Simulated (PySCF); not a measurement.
# Geometry relaxation of P₄ (charge +1)

P₄, charge +1, multiplicity 2, computed with HF/6-31G*, UHF (PySCF 2.14.0).

The atoms were displaced at random from an optimised geometry. The geometry is that of the parent species in another charge or spin state. Figures and captions count atoms from 1; the log counts them from 0 in places.

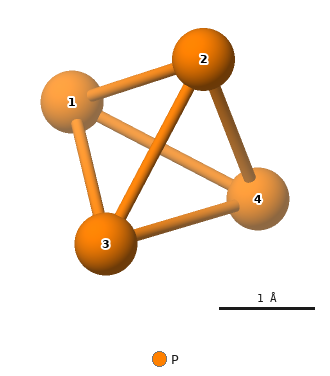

The structure as given in the input (ball-and-stick view, seen on its broad side; atoms are numbered from 1 in the order of the input). Bond lengths as drawn: P–P 2.17 to 2.21 Å.

The input (run.py)
```python
from pyscf import gto, symm
from pyscf.hessian import thermo
from pyscf.geomopt.geometric_solver import kernel as optimise

system = gto.M(
    atom='''
P     -1.361591    -0.192104     2.104134
P      2.446456     0.223859     0.600213
P     -0.360308    -2.106916    -1.389663
P     -0.695810     2.026230    -1.369825
''',
    charge=1,
    verbose=3,
    basis='6-31g*',
    spin=1,
    max_memory=1860,
    unit='bohr',
)

mf = system.UHF()
mf.conv_tol = 1e-10
mf = mf.newton()
converged, mol_eq = optimise(mf, maxsteps=80)
print('converged:', converged)
print(mol_eq.tostring())

mf.reset(mol_eq)
system = mol_eq
mf.kernel()
e_tot = mf.e_tot
print('Final energy', e_tot)
hess = mf.Hessian().kernel()
modes = thermo.harmonic_analysis(system, hess)
thermo.dump_normal_mode(system, modes)
symm.geom.TOLERANCE = 1e-3  # for the symmetry number
th = thermo.thermo(mf, modes['freq_au'], 298.15, 101325)
thermo.dump_thermo(system, th)
```

Command:
```bash
OMP_NUM_THREADS=1 python run.py
```

The program's output
```
#|     Arguments passed to driver run_optimizer():      |#
customengine              <pyscf.geomopt.geometric_solver.PySCFEngine object>
maxiter                   80
----------------------------------------------------------
Custom engine selected.
Bonds will be generated from interatomic distances less than 1.20 times sum of covalent radii
12 internal coordinates being used (instead of 12 Cartesians)
Internal coordinate system (atoms numbered from 1):
Distance 1-2
Distance 1-3
Distance 1-4
Distance 2-3
Distance 2-4
Distance 3-4
Angle 2-1-3
Angle 2-1-4
Angle 3-1-4
Angle 1-2-3
Angle 1-2-4
Angle 3-2-4
Angle 1-3-2
Angle 1-3-4
Angle 2-3-4
Angle 1-4-2
Angle 1-4-3
Angle 2-4-3
Dihedral 3-1-2-4
Dihedral 4-1-2-3
Dihedral 2-1-3-4
Dihedral 4-1-3-2
Dihedral 2-1-4-3
Dihedral 3-1-4-2
Dihedral 1-2-3-4
Dihedral 4-2-3-1
Dihedral 1-2-4-3
Dihedral 3-2-4-1
Dihedral 1-3-4-2
Dihedral 2-3-4-1
Translation-X 1-4
Translation-Y 1-4
Translation-Z 1-4
Rotation-A 1-4
Rotation-B 1-4
Rotation-C 1-4
<class 'geometric.internal.Distance'> : 6
<class 'geometric.internal.Angle'> : 12
<class 'geometric.internal.Dihedral'> : 12
<class 'geometric.internal.TranslationX'> : 1
<class 'geometric.internal.TranslationY'> : 1
<class 'geometric.internal.TranslationZ'> : 1
<class 'geometric.internal.RotationA'> : 1
<class 'geometric.internal.RotationB'> : 1
<class 'geometric.internal.RotationC'> : 1
> ===== Optimization Info: ====
> Job type: Energy minimization
> Maximum number of optimization cycles: 80
> Initial / maximum trust radius (Angstrom): 0.100 / 0.300
> Convergence Criteria:
> Will converge when all 5 criteria are reached:
>  |Delta-E| < 1.00e-06
>  RMS-Grad  < 3.00e-04
>  Max-Grad  < 4.50e-04
>  RMS-Disp  < 1.20e-03
>  Max-Disp  < 1.80e-03
> === End Optimization Info ===

Geometry optimization cycle 1
Cartesian coordinates (Angstrom)
 Atom        New coordinates             dX        dY        dZ
   P  -0.720523  -0.101657   1.113460    0.000000  0.000000  0.000000
   P   1.294609   0.118461   0.317619    0.000000 -0.000000 -0.000000
   P  -0.190667  -1.114932  -0.735378    0.000000  0.000000  0.000000
   P  -0.368207   1.072235  -0.724880    0.000000  0.000000  0.000000

WARN: HOMO -0.259354774057482 >= LUMO -0.259354774057482

converged SCF energy = -1362.56274082866  <S^2> = 0.77632348  2S+1 = 2.0261525
--------------- SecondOrderUHF_Scanner gradients ---------------
         x                y                z
0 P    -0.0069327967     0.0358059441    -0.0111811144
1 P     0.0007141160    -0.0360415602    -0.0095218005
2 P     0.0365639595     0.0001753460    -0.0027620217
3 P    -0.0303452788     0.0000602701     0.0234649366
----------------------------------------------
cycle 1: E = -1362.56274083  dE = -1362.56  norm(grad) = 0.0752419
Step    0 : Gradient = 3.762e-02/3.836e-02 (rms/max) Energy = -1362.5627408287
Hessian Eigenvalues: 5.00000e-02 5.00000e-02 5.00000e-02 ... 1.91933e-01 1.95712e-01 1.98072e-01

Geometry optimization cycle 2
Cartesian coordinates (Angstrom)
 Atom        New coordinates             dX        dY        dZ
   P  -0.703198  -0.164103   1.127660    0.017325 -0.062446  0.014201
   P   1.286908   0.181024   0.334534   -0.007701  0.062563  0.016915
   P  -0.254572  -1.110698  -0.727693   -0.063905  0.004234  0.007685
   P  -0.313925   1.067884  -0.763681    0.054281 -0.004350 -0.038801
converged SCF energy = -1362.57614358161  <S^2> = 0.78680787  2S+1 = 2.0364753
--------------- SecondOrderUHF_Scanner gradients ---------------
         x                y                z
0 P    -0.0057894600     0.0142066612    -0.0057931039
1 P     0.0004110903    -0.0158241009    -0.0076539290
2 P     0.0173322678    -0.0021851688     0.0020711604
3 P    -0.0119538981     0.0038026085     0.0113758725
----------------------------------------------
cycle 2: E = -1362.57614358  dE = -0.0134028  norm(grad) = 0.034268
Step    1 : Displace = 6.575e-02/6.687e-02 (rms/max) Trust = 1.000e-01 (=) Grad = 1.713e-02/1.759e-02 (rms/max) E (change) = -1362.5761435816 (-1.340e-02) Quality = 1.431
Hessian Eigenvalues: 5.00000e-02 5.00000e-02 5.00000e-02 ... 1.91947e-01 1.95694e-01 1.97939e-01

Geometry optimization cycle 3
Cartesian coordinates (Angstrom)
 Atom        New coordinates             dX        dY        dZ
   P  -0.681004  -0.210011   1.141847    0.022194 -0.045908  0.014186
   P   1.279010   0.229864   0.357718   -0.007898  0.048840  0.023184
   P  -0.308428  -1.100114  -0.730058   -0.053856  0.010584 -0.002365
   P  -0.274366   1.054368  -0.798686    0.039559 -0.013516 -0.035006
converged SCF energy = -1362.58016424052  <S^2> = 0.80009722  2S+1 = 2.049485
--------------- SecondOrderUHF_Scanner gradients ---------------
         x                y                z
0 P    -0.0021099504     0.0000594404    -0.0060550699
1 P    -0.0036645312    -0.0008164426    -0.0066634044
2 P     0.0032598288     0.0012162942     0.0064494469
3 P     0.0025146527    -0.0004592920     0.0062690274
----------------------------------------------
cycle 3: E = -1362.58016424  dE = -0.00402066  norm(grad) = 0.0141121
Step    2 : Displace = 5.426e-02/5.488e-02 (rms/max) Trust = 1.414e-01 (+) Grad = 7.056e-03/7.648e-03 (rms/max) E (change) = -1362.5801642405 (-4.021e-03) Quality = 1.143
Hessian Eigenvalues: 5.00000e-02 5.00000e-02 5.00000e-02 ... 1.93189e-01 1.96332e-01 2.01325e-01

Geometry optimization cycle 4
Cartesian coordinates (Angstrom)
 Atom        New coordinates             dX        dY        dZ
   P  -0.670309  -0.216823   1.151819    0.010695 -0.006812  0.009972
   P   1.279037   0.237897   0.372823    0.000027  0.008034  0.015105
   P  -0.321754  -1.095596  -0.740079   -0.013327  0.004518 -0.010021
   P  -0.271761   1.048628  -0.813743    0.002605 -0.005740 -0.015056
converged SCF energy = -1362.58067009579  <S^2> = 0.80547437  2S+1 = 2.0547256
--------------- SecondOrderUHF_Scanner gradients ---------------
         x                y                z
0 P    -0.0014577574    -0.0016241665    -0.0028385190
1 P    -0.0016001061     0.0011170708    -0.0036578661
2 P     0.0003666243     0.0004807184     0.0039123952
3 P     0.0026912392     0.0000263773     0.0025839898
----------------------------------------------
cycle 4: E = -1362.5806701  dE = -0.000505855  norm(grad) = 0.00772018
Step    3 : Displace = 1.672e-02/1.722e-02 (rms/max) Trust = 2.000e-01 (+) Grad = 3.860e-03/4.146e-03 (rms/max) E (change) = -1362.5806700958 (-5.059e-04) Quality = 1.412
Hessian Eigenvalues: 4.20288e-02 5.00000e-02 5.00000e-02 ... 1.88487e-01 1.95074e-01 1.96720e-01

Geometry optimization cycle 5
Cartesian coordinates (Angstrom)
 Atom        New coordinates             dX        dY        dZ
   P  -0.661032  -0.216343   1.160119    0.009277  0.000480  0.008300
   P   1.279300   0.238613   0.386215    0.000264  0.000716  0.013393
   P  -0.327633  -1.091636  -0.751099   -0.005878  0.003960 -0.011020
   P  -0.275424   1.043472  -0.824415   -0.003662 -0.005156 -0.010672
converged SCF energy = -1362.58084316666  <S^2> = 0.80853341  2S+1 = 2.0577011
--------------- SecondOrderUHF_Scanner gradients ---------------
         x                y                z
0 P    -0.0005361419    -0.0013702336     0.0002564746
1 P     0.0002401782     0.0010770473    -0.0004489544
2 P    -0.0008122142    -0.0002593625     0.0006896008
3 P     0.0011081778     0.0005525489    -0.0004971209
----------------------------------------------
cycle 5: E = -1362.58084317  dE = -0.000173071  norm(grad) = 0.00257547
Step    4 : Displace = 1.285e-02/1.344e-02 (rms/max) Trust = 2.828e-01 (+) Grad = 1.288e-03/1.494e-03 (rms/max) E (change) = -1362.5808431667 (-1.731e-04) Quality = 1.094
Hessian Eigenvalues: 4.78231e-02 5.00000e-02 5.00000e-02 ... 1.90872e-01 1.96318e-01 1.97825e-01

Geometry optimization cycle 6
Cartesian coordinates (Angstrom)
 Atom        New coordinates             dX        dY        dZ
   P  -0.660112  -0.213401   1.160472    0.000919  0.002942  0.000353
   P   1.279362   0.236041   0.387550    0.000061 -0.002572  0.001335
   P  -0.325764  -1.091160  -0.753112    0.001869  0.000476 -0.002013
   P  -0.278273   1.042627  -0.824090   -0.002849 -0.000846  0.000325
converged SCF energy = -1362.58086294711  <S^2> = 0.80797941  2S+1 = 2.0571625
--------------- SecondOrderUHF_Scanner gradients ---------------
         x                y                z
0 P    -0.0003905058    -0.0006792760     0.0004910005
1 P     0.0003867148     0.0004483310    -0.0000892941
2 P    -0.0003738564    -0.0003961296     0.0001350464
3 P     0.0003776474     0.0006270746    -0.0005367528
----------------------------------------------
cycle 6: E = -1362.58086295  dE = -1.97804e-05  norm(grad) = 0.00153375
Step    5 : Displace = 2.947e-03/3.113e-03 (rms/max) Trust = 3.000e-01 (+) Grad = 7.669e-04/9.247e-04 (rms/max) E (change) = -1362.5808629471 (-1.978e-05) Quality = 1.433
Hessian Eigenvalues: 4.70612e-02 5.00000e-02 5.00000e-02 ... 1.93514e-01 1.94797e-01 1.97129e-01

Geometry optimization cycle 7
Cartesian coordinates (Angstrom)
 Atom        New coordinates             dX        dY        dZ
   P  -0.659505  -0.210690   1.160028    0.000607  0.002711 -0.000445
   P   1.279162   0.233807   0.388121   -0.000200 -0.002235  0.000571
   P  -0.323919  -1.090586  -0.754330    0.001845  0.000574 -0.001218
   P  -0.280525   1.041576  -0.822998   -0.002252 -0.001051  0.001092
converged SCF energy = -1362.58086976752  <S^2> = 0.80728242  2S+1 = 2.0564848
--------------- SecondOrderUHF_Scanner gradients ---------------
         x                y                z
0 P    -0.0001188655    -0.0000790224     0.0002566364
1 P     0.0000993777    -0.0000688380    -0.0000095219
2 P     0.0000657496    -0.0001370531    -0.0000301248
3 P    -0.0000462619     0.0002849135    -0.0002169896
----------------------------------------------
cycle 7: E = -1362.58086977  dE = -6.82041e-06  norm(grad) = 0.000505327
Step    6 : Displace = 2.543e-03/2.810e-03 (rms/max) Trust = 3.000e-01 (=) Grad = 2.527e-04/3.611e-04 (rms/max) E (change) = -1362.5808697675 (-6.820e-06) Quality = 1.093
Hessian Eigenvalues: 4.67821e-02 4.99999e-02 5.00000e-02 ... 1.88096e-01 1.94126e-01 1.96689e-01

Geometry optimization cycle 8
Cartesian coordinates (Angstrom)
 Atom        New coordinates             dX        dY        dZ
   P  -0.659355  -0.210417   1.159800    0.000150  0.000273 -0.000228
   P   1.279117   0.233738   0.388223   -0.000044 -0.000068  0.000102
   P  -0.323897  -1.090452  -0.754448    0.000022  0.000134 -0.000117
   P  -0.280653   1.041237  -0.822754   -0.000127 -0.000339  0.000244
converged SCF energy = -1362.58087009445  <S^2> = 0.80721308  2S+1 = 2.0564173
--------------- SecondOrderUHF_Scanner gradients ---------------
         x                y                z
0 P    -0.0000236989    -0.0000302067     0.0001240030
1 P    -0.0000344761    -0.0000817804    -0.0000229058
2 P     0.0000817155     0.0000145539     0.0000099759
3 P    -0.0000235406     0.0000974332    -0.0001110730
----------------------------------------------
cycle 8: E = -1362.58087009  dE = -3.26931e-07  norm(grad) = 0.000233721
```

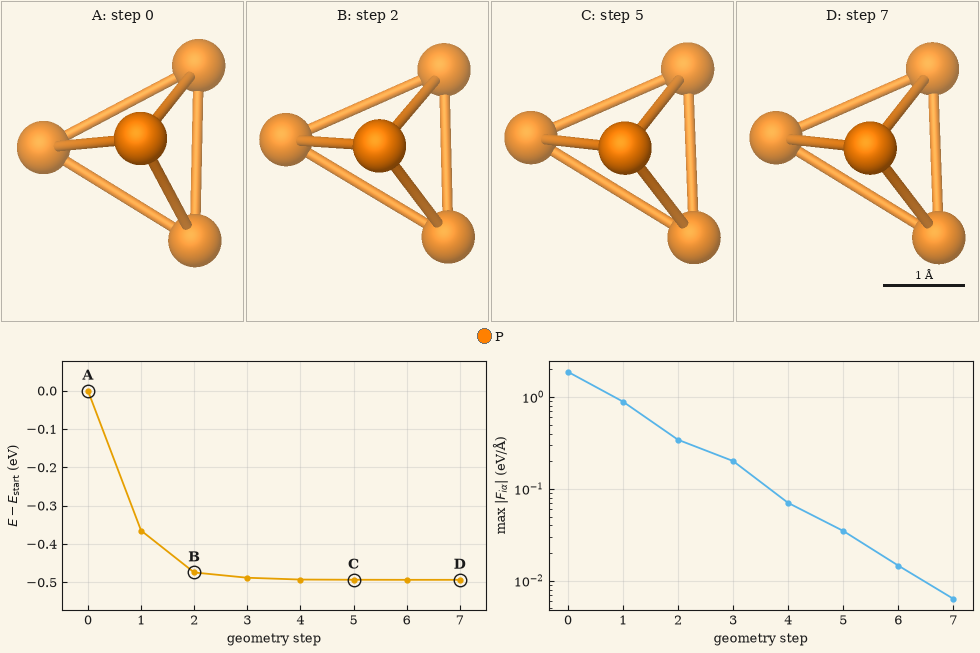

Frames of the relaxation (ball-and-stick view, seen at a tilt) above the curves, on which the letters mark them (steps are counted from 0).

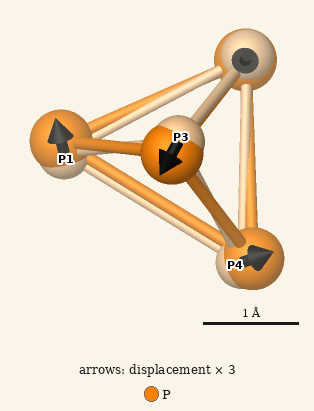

Start (faint) and end (solid) with the displacements as black arrows, magnified 3 times (ball-and-stick view, seen at a tilt). The two geometries are laid on each other by the best rigid fit. Over 7 geometry steps the energy falls by 0.493 eV. The largest force component goes from 1.9 to 0.0064 eV/Å. The largest moves after the best rigid fit, 0.14 Å, are those of P1, P2, P3 and P4. Among the contacts that change: P2–P3 2.199 → 2.373 Å, P1–P4 2.209 → 2.375 Å, P3–P4 2.194 → 2.133 Å, P1–P2 2.178 → 2.133 Å. Among the angles that change: P2–P4–P3 60.3° → 67.6°, P2–P1–P3 60.7° → 67.6°, P2–P1–P4 59.6° → 56.2°. (Atoms are counted from 1 in the order of the input.)

```
Step    7 : Displace = 3.119e-04/4.392e-04 (rms/max) Trust = 3.000e-01 (=) Grad = 1.169e-04/1.496e-04 (rms/max) E (change) = -1362.5808700945 (-3.269e-07) Quality = 1.353
Hessian Eigenvalues: 4.67821e-02 4.99999e-02 5.00000e-02 ... 1.88096e-01 1.94126e-01 1.96689e-01
Converged! =D

converged: True
P          -0.65935512       -0.21041671        1.15979958
P           1.27911724        0.23373846        0.38822289
P          -0.32389721       -1.09045162       -0.75444764
P          -0.28065265        1.04123671       -0.82275420

WARN: HOMO -0.20090105467099 >= LUMO -0.20090105467099

converged SCF energy = -1362.58087009445  <S^2> = 0.80721534  2S+1 = 2.0564196
Final energy -1362.5808700944478
Mode                                 0                   1                   2
Irrep
Freq [cm^-1]                      274.2377            314.0183            320.1547
Reduced mass [au]                  30.9738             30.9738             30.9738
Force const [Dyne/A]                1.3725              1.7995              1.8705
Char temp [K]                     394.5670            451.8024            460.6313
Normal mode                   x     y     z       x     y     z       x     y     z
       0   P                 0.01  0.05 -0.08    0.06  0.05  0.04   -0.04  0.07 -0.03
       1   P                 0.06  0.05  0.04   -0.01 -0.05  0.07    0.01 -0.08 -0.05
       2   P                -0.06 -0.05 -0.04    0.02  0.05 -0.07    0.09 -0.01  0.01
       3   P                -0.01 -0.05  0.08   -0.06 -0.05 -0.04   -0.06  0.01  0.07
Mode                                 3                   4                   5
Irrep
Freq [cm^-1]                      534.8350            535.3567            661.6731
Reduced mass [au]                  30.9738             30.9738             30.9738
Force const [Dyne/A]                5.2202              5.2303              7.9897
Char temp [K]                     769.5085            770.2591            952.0003
Normal mode                   x     y     z       x     y     z       x     y     z
       0   P                 0.05 -0.02 -0.09   -0.06 -0.03 -0.01    0.05 -0.00 -0.07
       1   P                 0.02 -0.04  0.06    0.10 -0.00 -0.00   -0.09  0.00 -0.02
       2   P                -0.01 -0.01  0.07   -0.01  0.10  0.04    0.00  0.08  0.05
       3   P                -0.06  0.07 -0.05   -0.03 -0.06 -0.02    0.03 -0.07  0.04
temperature 298.1500 [K]
pressure 101325.00 [Pa]
Rotational constants [GHz] 3.58764 3.58296 2.89569
Symmetry number 2
Zero-point energy (ZPE) 0.00601 [Eh]   15792.354 [J/mol]
                           tot       elec      trans        rot        vib
Entropy [J/mol/K]       303.938      5.763    168.852    105.363     23.960
Cv [J/mol/K]             59.470      0.000     12.472     12.472     34.526
Cp [J/mol/K]             67.784      0.000     20.786     12.472     34.526
Internal energy [J/mol]                      3718.434   3718.434  20464.984
Internal energy [Eh]   -1362.57024  -1362.58087
Enthalpy [J/mol]                             6197.391   3718.434  20464.984
Enthalpy [Eh]          -1362.56930
Gibbs free energy [J/mol]                  -44145.928 -27695.463  13321.423
Gibbs free energy [Eh] -1362.60381
```

Trajectory as extended XYZ (Å, eV, eV/Å), 8 frames, from step=0 to step=7
```
4
Properties=species:S:1:pos:R:3:forces:R:3 step=0 energy=-37077.22103
P    -0.7205   -0.1017    1.1135    0.3565  -1.8412   0.5750
P     1.2946    0.1185    0.3176   -0.0367   1.8533   0.4896
P    -0.1907   -1.1149   -0.7354   -1.8802  -0.0090   0.1420
P    -0.3682    1.0722   -0.7249    1.5604  -0.0031  -1.2066
4
Properties=species:S:1:pos:R:3:forces:R:3 step=1 energy=-37077.58573
P    -0.7032   -0.1641    1.1277    0.2977  -0.7305   0.2979
P     1.2869    0.1810    0.3345   -0.0211   0.8137   0.3936
P    -0.2546   -1.1107   -0.7277   -0.8913   0.1124  -0.1065
P    -0.3139    1.0679   -0.7637    0.6147  -0.1955  -0.5850
4
Properties=species:S:1:pos:R:3:forces:R:3 step=2 energy=-37077.69514
P    -0.6810   -0.2100    1.1418    0.1085  -0.0031   0.3114
P     1.2790    0.2299    0.3577    0.1884   0.0420   0.3426
P    -0.3084   -1.1001   -0.7301   -0.1676  -0.0625  -0.3316
P    -0.2744    1.0544   -0.7987   -0.1293   0.0236  -0.3224
4
Properties=species:S:1:pos:R:3:forces:R:3 step=3 energy=-37077.70891
P    -0.6703   -0.2168    1.1518    0.0750   0.0835   0.1460
P     1.2790    0.2379    0.3728    0.0823  -0.0574   0.1881
P    -0.3218   -1.0956   -0.7401   -0.0189  -0.0247  -0.2012
P    -0.2718    1.0486   -0.8137   -0.1384  -0.0014  -0.1329
4
Properties=species:S:1:pos:R:3:forces:R:3 step=4 energy=-37077.71361
P    -0.6610   -0.2163    1.1601    0.0276   0.0705  -0.0132
P     1.2793    0.2386    0.3862   -0.0123  -0.0554   0.0231
P    -0.3276   -1.0916   -0.7511    0.0418   0.0133  -0.0355
P    -0.2754    1.0435   -0.8244   -0.0570  -0.0284   0.0256
4
Properties=species:S:1:pos:R:3:forces:R:3 step=5 energy=-37077.71415
P    -0.6601   -0.2134    1.1605    0.0201   0.0349  -0.0252
P     1.2794    0.2360    0.3876   -0.0199  -0.0231   0.0046
P    -0.3258   -1.0912   -0.7531    0.0192   0.0204  -0.0069
P    -0.2783    1.0426   -0.8241   -0.0194  -0.0322   0.0276
4
Properties=species:S:1:pos:R:3:forces:R:3 step=6 energy=-37077.71434
P    -0.6595   -0.2107    1.1600    0.0061   0.0041  -0.0132
P     1.2792    0.2338    0.3881   -0.0051   0.0035   0.0005
P    -0.3239   -1.0906   -0.7543   -0.0034   0.0070   0.0015
P    -0.2805    1.0416   -0.8230    0.0024  -0.0147   0.0112
4
Properties=species:S:1:pos:R:3:forces:R:3 step=7 energy=-37077.71435
P    -0.6594   -0.2104    1.1598    0.0012   0.0016  -0.0064
P     1.2791    0.2337    0.3882    0.0018   0.0042   0.0012
P    -0.3239   -1.0905   -0.7544   -0.0042  -0.0007  -0.0005
P    -0.2807    1.0412   -0.8228    0.0012  -0.0050   0.0057
```

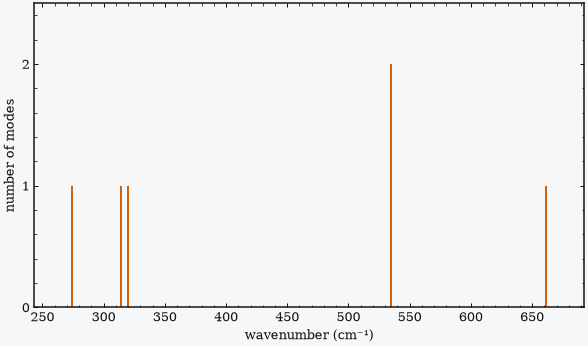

Harmonic vibrational wavenumbers from the force constants; neighbouring modes closer than 3 cm⁻¹ are counted in one stick. 6 modes from 274 to 662 cm⁻¹, none imaginary.

Results in brief

```tsv
quantity	value
outcome	converged
total energy	−1362.580870 hartree
basis functions	72
⟨S²⟩	0.807
zero-point energy	0.006015 hartree
wavenumbers, lowest and highest	274 and 662 cm⁻¹
hardware	1 thread of Intel Xeon (Granite Rapids), 12 GiB of memory available, shared host
wall time	2.5 min
peak memory	0.17 GiB
```

Remarks

Further notes kept with the run: dipole of an ion depends on the origin; symmetry number missed.
